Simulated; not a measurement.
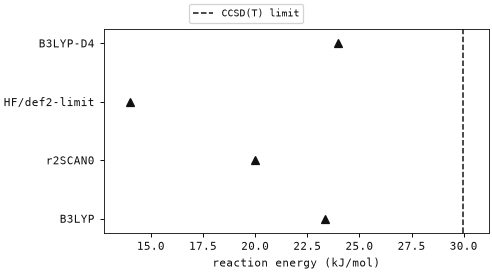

Electronic reaction energy of C₃H₅F₃ (CCC(F)(F)F) + CH₃FO (OCF) → C₂H₂F₄O (FCOC(F)(F)F) + C₂H₆ (CC) (SMILES in brackets) at several levels (functionals in def2-TZVPP unless a basis is named), isolated molecules at PBE0-D4 triple-zeta geometries, minima by their frequencies, no zero-point or thermal terms. The line is frozen-core CCSD(T) at the basis limit (MP2 extrapolated from triple and quadruple zeta, plus CCSD(T) less MP2 in a smaller set). No dispersion term is added to r2SCAN0 and B3LYP. The limit lies 5.8 kJ/mol from CCSD(T)/def2-TZVPP, so the line itself is uncertain by a part of that.

**What do zero-point energy and temperature add?**

Zero-point change −2.9 kJ/mol; at 298.15 K and 1 bar the CCSD(T) limit plus thermal terms gives an enthalpy of reaction of 27.6 and a free energy of 31.4 kJ/mol (harmonic PBE0-D4 modes, ideal gas).

**What range do the values span, the line included?**

From 14.0 kJ/mol (HF/def2-limit) to 29.9 kJ/mol (CCSD(T) limit).

Note: one conformer of each flexible molecule.
